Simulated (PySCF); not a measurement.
# Li2Br2 ((LiBr)2 ring), step by step

Wanted: a geometry optimisation (CAM-QTP01/LANL2DZ), then the energy (CCSD(T)/TZV), then the excited states (EOM-CCSD/3-21G) of Li2Br2 ((LiBr)2 ring). The job is set up through a Python script.

Program for the calculation: PySCF 2.14.0.

1 further run of the same task is left out (for a faulty analytic Hessian).

## 1. Starting point

The species is Li2Br2 (4 atoms), meant as a singlet with charge 0. All atoms were displaced at random from a relaxed shape. The run starts from this shape.

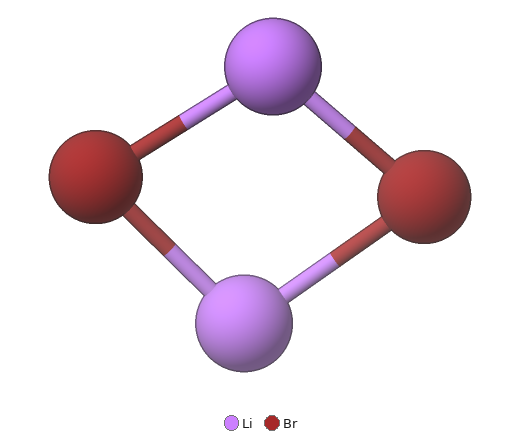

The structure, seen from a chosen angle (lithium purple, bromine red).

## 2. A structure relaxation at CAM-QTP01/LANL2DZ (density fitting, core potential) (run 1)

The input, input.xyz:

```xyz
4
Br2Li2
Li     0.843826     0.861720     0.718632
Br     0.161194     1.310080    -1.421198
Li    -0.883072    -0.898262    -0.945792
Br    -0.157585    -1.200649     1.300986
```

The input, input.py:

```python
from pyscf import gto, dft
from pyscf.geomopt.geometric_solver import kernel as optimise

mol = gto.M(
    atom='input.xyz',
    ecp={'Br': 'lanl2dz'},
    basis='lanl2dz',
    max_memory=1860,
    verbose=3,
    spin=0,
)

mf = dft.RKS(mol)
mf.xc = 'hyb_gga_xc_cam_qtp_01'
mf = mf.density_fit()
converged, mol_eq = optimise(mf, maxsteps=100)
print('converged:', converged)
print(mol_eq.tostring())

mf.reset(mol_eq)
mol = mol_eq
mf.kernel()
etot = mf.e_tot
print(f'total energy: {etot:.8f} hartree')
```

Started as:

```bash
$ OMP_NUM_THREADS=1 python input.py
```

The program printed:

```text
maxiter                   100
----------------------------------------------------------
Custom engine selected.
Bonds will be generated from interatomic distances less than 1.20 times sum of covalent radii
12 internal coordinates being used (instead of 12 Cartesians)
Internal coordinate system (atoms numbered from 1):
Distance 1-2
Distance 1-3
Distance 1-4
Distance 2-3
Distance 3-4
Angle 2-1-4
Angle 3-1-4
Angle 1-2-3
Angle 1-3-4
Angle 2-3-4
Angle 1-4-3
Out-of-Plane 1-2-3-4
Out-of-Plane 3-1-2-4
Dihedral 4-1-2-3
Dihedral 2-1-3-4
Dihedral 4-1-3-2
Dihedral 2-1-4-3
Dihedral 1-2-3-4
Dihedral 2-3-4-1
Translation-X 1-4
Translation-Y 1-4
Translation-Z 1-4
Rotation-A 1-4
Rotation-B 1-4
Rotation-C 1-4
> ===== Optimization Info: ====
> Job type: Energy minimization
> Maximum number of optimization cycles: 100
> Initial / maximum trust radius (Angstrom): 0.100 / 0.300
> Convergence Criteria:
> Will converge when all 5 criteria are reached:
>  |Delta-E| < 1.00e-06
>  RMS-Grad  < 3.00e-04
>  Max-Grad  < 4.50e-04
>  RMS-Disp  < 1.20e-03
>  Max-Disp  < 1.80e-03
> === End Optimization Info ===

Geometry optimization cycle 1
Cartesian coordinates (Angstrom)
 Atom        New coordinates             dX        dY        dZ
  Li   0.843826   0.861720   0.718632   -0.000000  0.000000  0.000000
  Br   0.161194   1.310080  -1.421198   -0.000000  0.000000  0.000000
  Li  -0.883072  -0.898262  -0.945792    0.000000  0.000000  0.000000
  Br  -0.157585  -1.200649   1.300986    0.000000  0.000000  0.000000

WARN: Mole.unit (angstrom) is changed to Bohr

WARN: Even tempered Gaussians are generated as DF auxbasis for  Li Br

WARN: Even tempered Gaussians are generated as DF auxbasis for  Li Br

converged SCF energy = -41.4615745632441
--------------- DFRKS_Scanner gradients ---------------
         x                y                z
0 Li    -0.0045750844    -0.0015375238    -0.0090708746
1 Br     0.0041825895    -0.0027748851     0.0144073130
2 Li    -0.0009819326    -0.0043578246     0.0027336490
3 Br     0.0013865627     0.0086761474    -0.0080514234
----------------------------------------------
cycle 1: E = -41.4615745632  dE = -41.4616  norm(grad) = 0.0225342
Step    0 : Gradient = 1.127e-02/1.526e-02 (rms/max) Energy = -41.4615745632
Hessian Eigenvalues: 2.78311e-02 4.62080e-02 5.00000e-02 ... 8.33580e-02 9.83289e-02 1.11532e-01

Geometry optimization cycle 2
Cartesian coordinates (Angstrom)
 Atom        New coordinates             dX        dY        dZ
  Li   0.852771   0.865122   0.745466    0.008945  0.003402  0.026834
  Br   0.150433   1.322688  -1.474718   -0.010761  0.012608 -0.053520
  Li  -0.879828  -0.879283  -0.953137    0.003244  0.018979 -0.007345
  Br  -0.159526  -1.235889   1.334227   -0.001941 -0.035240  0.033241

WARN: Even tempered Gaussians are generated as DF auxbasis for  Li Br

WARN: Even tempered Gaussians are generated as DF auxbasis for  Li Br

converged SCF energy = -41.4639275765142
--------------- DFRKS_Scanner gradients ---------------
         x                y                z
0 Li    -0.0011279761    -0.0004121023    -0.0027359980
1 Br     0.0021118479     0.0002181684     0.0054676651
2 Li    -0.0017880399    -0.0037602945     0.0000803019
3 Br     0.0008129648     0.0039575261    -0.0027995614
----------------------------------------------
cycle 2: E = -41.4639275765  dE = -0.00235301  norm(grad) = 0.00921057
Step    1 : Displace = 4.100e-02/5.570e-02 (rms/max) Trust = 1.000e-01 (=) Grad = 4.605e-03/5.865e-03 (rms/max) E (change) = -41.4639275765 (-2.353e-03) Quality = 1.366
Hessian Eigenvalues: 2.75458e-02 4.77281e-02 4.99994e-02 ... 7.99952e-02 8.73126e-02 1.02817e-01

Geometry optimization cycle 3
Cartesian coordinates (Angstrom)
 Atom        New coordinates             dX        dY        dZ
  Li   0.853863   0.866013   0.761613    0.001092  0.000890  0.016148
  Br   0.140329   1.322466  -1.512593   -0.010104 -0.000223 -0.037875
  Li  -0.870683  -0.853278  -0.952173    0.009145  0.026005  0.000963
  Br  -0.160297  -1.262804   1.354088   -0.000771 -0.026915  0.019862

WARN: Even tempered Gaussians are generated as DF auxbasis for  Li Br

WARN: Even tempered Gaussians are generated as DF auxbasis for  Li Br

converged SCF energy = -41.4645790482863
--------------- DFRKS_Scanner gradients ---------------
         x                y                z
0 Li     0.0004828942     0.0003431309     0.0001564207
1 Br     0.0006586219     0.0007305946     0.0010806937
2 Li    -0.0014735758    -0.0021482693    -0.0010986098
3 Br     0.0003352046     0.0010755113    -0.0001338572
----------------------------------------------
cycle 3: E = -41.4645790483  dE = -0.000651472  norm(grad) = 0.00343384
Step    2 : Displace = 3.033e-02/3.864e-02 (rms/max) Trust = 1.414e-01 (+) Grad = 1.717e-03/2.827e-03 (rms/max) E (change) = -41.4645790483 (-6.515e-04) Quality = 1.251
Hessian Eigenvalues: 2.61872e-02 3.68933e-02 4.99982e-02 ... 7.80003e-02 8.55521e-02 1.02879e-01

Geometry optimization cycle 4
Cartesian coordinates (Angstrom)
 Atom        New coordinates             dX        dY        dZ
  Li   0.850261   0.864525   0.765699   -0.003601 -0.001488  0.004085
  Br   0.135610   1.318554  -1.527919   -0.004719 -0.003911 -0.015326
  Li  -0.862966  -0.836501  -0.946522    0.007717  0.016777  0.005651
  Br  -0.160002  -1.274288   1.359227    0.000295 -0.011484  0.005139

WARN: Even tempered Gaussians are generated as DF auxbasis for  Li Br

WARN: Even tempered Gaussians are generated as DF auxbasis for  Li Br

converged SCF energy = -41.4646894523655
--------------- DFRKS_Scanner gradients ---------------
         x                y                z
0 Li     0.0007606929     0.0004458269     0.0008616852
1 Br    -0.0000302395     0.0002567083    -0.0001177867
2 Li    -0.0008550068    -0.0008823497    -0.0011429797
3 Br     0.0001243588     0.0001801513     0.0003992692
----------------------------------------------
cycle 4: E = -41.4646894524  dE = -0.000110404  norm(grad) = 0.00215033
Step    3 : Displace = 1.445e-02/1.953e-02 (rms/max) Trust = 2.000e-01 (+) Grad = 1.075e-03/1.678e-03 (rms/max) E (change) = -41.4646894524 (-1.104e-04) Quality = 1.290
Hessian Eigenvalues: 2.03339e-02 3.07281e-02 4.99966e-02 ... 7.62302e-02 8.42091e-02 1.02908e-01

Geometry optimization cycle 5
Cartesian coordinates (Angstrom)
 Atom        New coordinates             dX        dY        dZ
  Li   0.845282   0.862444   0.764459   -0.004980 -0.002081 -0.001240
  Br   0.134383   1.316258  -1.534059   -0.001227 -0.002296 -0.006139
  Li  -0.857505  -0.826791  -0.939590    0.005461  0.009710  0.006932
  Br  -0.159341  -1.279677   1.359522    0.000661 -0.005389  0.000295

WARN: Even tempered Gaussians are generated as DF auxbasis for  Li Br

WARN: Even tempered Gaussians are generated as DF auxbasis for  Li Br

converged SCF energy = -41.4647246451757
--------------- DFRKS_Scanner gradients ---------------
         x                y                z
0 Li     0.0006213228     0.0003211128     0.0008598583
1 Br    -0.0003003621    -0.0001544245    -0.0003510649
2 Li    -0.0003373134    -0.0001401779    -0.0007742424
3 Br     0.0000148326    -0.0000263895     0.0002637925
----------------------------------------------
cycle 5: E = -41.4647246452  dE = -3.51928e-05  norm(grad) = 0.00150639
Step    4 : Displace = 8.310e-03/1.321e-02 (rms/max) Trust = 2.828e-01 (+) Grad = 7.532e-04/1.108e-03 (rms/max) E (change) = -41.4647246452 (-3.519e-05) Quality = 1.354
Hessian Eigenvalues: 1.43154e-02 2.94036e-02 4.99929e-02 ... 7.47904e-02 8.28313e-02 1.04709e-01

Geometry optimization cycle 6
Cartesian coordinates (Angstrom)
 Atom        New coordinates             dX        dY        dZ
  Li   0.839748   0.860307   0.760355   -0.005534 -0.002137 -0.004104
  Br   0.135353   1.316234  -1.536155    0.000970 -0.000024 -0.002096
  Li  -0.853822  -0.821607  -0.932434    0.003683  0.005184  0.007156
  Br  -0.158410  -1.282735   1.358592    0.000931 -0.003058 -0.000930

WARN: Even tempered Gaussians are generated as DF auxbasis for  Li Br

WARN: Even tempered Gaussians are generated as DF auxbasis for  Li Br

converged SCF energy = -41.4647426787417
--------------- DFRKS_Scanner gradients ---------------
         x                y                z
0 Li     0.0003252605     0.0001359505     0.0005381672
1 Br    -0.0002971713    -0.0003196725    -0.0002377549
2 Li     0.0000236658     0.0001822365    -0.0002399969
3 Br    -0.0000533231     0.0000014451    -0.0000622514
----------------------------------------------
cycle 6: E = -41.4647426787  dE = -1.80336e-05  norm(grad) = 0.000871217
Step    5 : Displace = 6.310e-03/9.553e-03 (rms/max) Trust = 3.000e-01 (+) Grad = 4.356e-04/6.434e-04 (rms/max) E (change) = -41.4647426787 (-1.803e-05) Quality = 1.284
Hessian Eigenvalues: 1.25641e-02 2.88391e-02 4.62557e-02 ... 7.39364e-02 8.23014e-02 1.04763e-01

Geometry optimization cycle 7
Cartesian coordinates (Angstrom)
 Atom        New coordinates             dX        dY        dZ
  Li   0.836313   0.859137   0.756476   -0.003435 -0.001170 -0.003879
  Br   0.137041   1.317995  -1.535810    0.001688  0.001760  0.000344
  Li  -0.852845  -0.821068  -0.928616    0.000977  0.000539  0.003818
  Br  -0.157532  -1.283872   1.358423    0.000878 -0.001137 -0.000169

WARN: Even tempered Gaussians are generated as DF auxbasis for  Li Br

WARN: Even tempered Gaussians are generated as DF auxbasis for  Li Br

converged SCF energy = -41.464748827587
--------------- DFRKS_Scanner gradients ---------------
         x                y                z
0 Li     0.0001037734     0.0000380917     0.0002006031
1 Br    -0.0001380012    -0.0002124151    -0.0000600658
2 Li     0.0001017615     0.0001217868     0.0000799749
3 Br    -0.0000684526     0.0000524151    -0.0002215690
----------------------------------------------
cycle 7: E = -41.4647488276  dE = -6.14885e-06  norm(grad) = 0.000456446
Step    6 : Displace = 3.592e-03/5.280e-03 (rms/max) Trust = 3.000e-01 (=) Grad = 2.282e-04/2.603e-04 (rms/max) E (change) = -41.4647488276 (-6.149e-06) Quality = 1.218
Hessian Eigenvalues: 1.31352e-02 2.83361e-02 3.63820e-02 ... 7.27717e-02 8.17952e-02 9.72727e-02

Geometry optimization cycle 8
Cartesian coordinates (Angstrom)
 Atom        New coordinates             dX        dY        dZ
  Li   0.835126   0.858773   0.754600   -0.001187 -0.000364 -0.001876
  Br   0.137870   1.319552  -1.535387    0.000829  0.001557  0.000424
  Li  -0.853086  -0.821850  -0.927859   -0.000240 -0.000781  0.000757
  Br  -0.156858  -1.284277   1.359204    0.000674 -0.000405  0.000781

WARN: Even tempered Gaussians are generated as DF auxbasis for  Li Br

WARN: Even tempered Gaussians are generated as DF auxbasis for  Li Br

converged SCF energy = -41.4647503405343
--------------- DFRKS_Scanner gradients ---------------
         x                y                z
0 Li     0.0000269784     0.0000264733     0.0000418476
1 Br    -0.0000238141    -0.0000711370     0.0000081329
2 Li     0.0000501242     0.0000091134     0.0001204004
3 Br    -0.0000536639     0.0000354488    -0.0001707840
----------------------------------------------
cycle 8: E = -41.4647503405  dE = -1.51295e-06  norm(grad) = 0.000243452
Step    7 : Displace = 1.618e-03/2.212e-03 (rms/max) Trust = 3.000e-01 (=) Grad = 1.217e-04/1.825e-04 (rms/max) E (change) = -41.4647503405 (-1.513e-06) Quality = 1.248
Hessian Eigenvalues: 1.37104e-02 2.79135e-02 3.26151e-02 ... 6.74369e-02 7.85171e-02 8.48869e-02

Geometry optimization cycle 9
Cartesian coordinates (Angstrom)
 Atom        New coordinates             dX        dY        dZ
  Li   0.834789   0.858616   0.753912   -0.000337 -0.000157 -0.000687
  Br   0.137891   1.320351  -1.535382    0.000021  0.000799  0.000005
  Li  -0.853313  -0.822239  -0.928030   -0.000227 -0.000389 -0.000170
  Br  -0.156279  -1.284522   1.360098    0.000580 -0.000245  0.000894

WARN: Even tempered Gaussians are generated as DF auxbasis for  Li Br

WARN: Even tempered Gaussians are generated as DF auxbasis for  Li Br

converged SCF energy = -41.4647507309487
--------------- DFRKS_Scanner gradients ---------------
         x                y                z
0 Li     0.0000108657     0.0000299681    -0.0000038945
1 Br     0.0000178674     0.0000016724     0.0000092730
2 Li     0.0000049146    -0.0000314449     0.0000665166
3 Br    -0.0000337380    -0.0000002466    -0.0000719782
----------------------------------------------
cycle 9: E = -41.4647507309  dE = -3.90414e-07  norm(grad) = 0.000114873
Step    8 : Displace = 7.652e-04/9.226e-04 (rms/max) Trust = 3.000e-01 (=) Grad = 5.744e-05/7.949e-05 (rms/max) E (change) = -41.4647507309 (-3.904e-07) Quality = 1.263
Hessian Eigenvalues: 1.37104e-02 2.79135e-02 3.26151e-02 ... 6.74369e-02 7.85171e-02 8.48869e-02
Converged! =D

converged: True
Li          0.83478896        0.85861564        0.75391215
Br          0.13789069        1.32035082       -1.53538186
Li         -0.85331256       -0.82223867       -0.92802961
Br         -0.15627854       -1.28452203        1.36009847

WARN: Even tempered Gaussians are generated as DF auxbasis for  Li Br

WARN: Even tempered Gaussians are generated as DF auxbasis for  Li Br

converged SCF energy = -41.464750730959
total energy: -41.46475073 hartree
```

Wall time 21 s (1 thread of Arm Neoverse V1, shared host); peak memory 0.41 GiB.

Steps, from the record of the run:

```tsv
step	energy from the first frame kept (eV)	largest force (eV/Å)
0	0.0000	0.7845
1	-0.0640	0.3016
2	-0.0818	0.1454
3	-0.0848	0.0863
4	-0.0857	0.0570
5	-0.0862	0.0331
6	-0.0864	0.0134
7	-0.0864	0.0094
8	-0.0864	0.0041
```

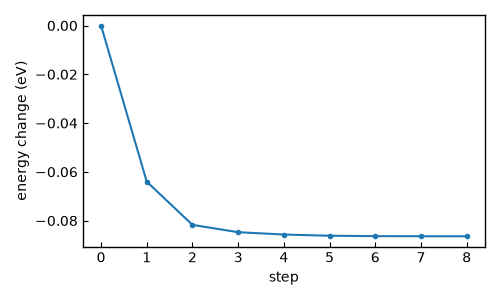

Energy along the run.

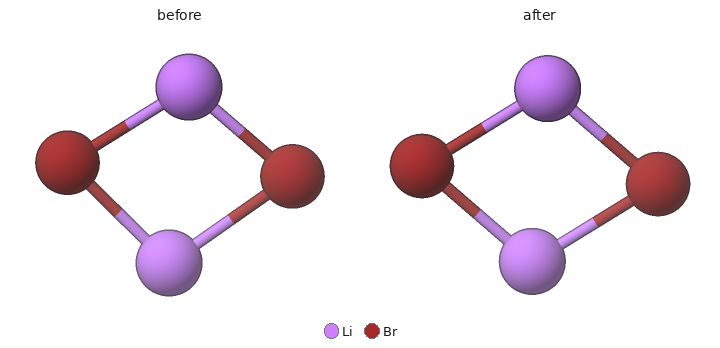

Before and after, at one scale.

After the run. Bond lengths: Li1–Br2 2.437 Å, Br2–Li3 2.438 Å, Li1–Br4 2.438 Å, Li3–Br4 2.436 Å. Angles: Li1–Br2–Li3 73.5°, Br2–Li1–Br4 106.5°, Br2–Li3–Br4 106.5°, Li1–Br4–Li3 73.5°.

(Continued in part 2 of 2.)
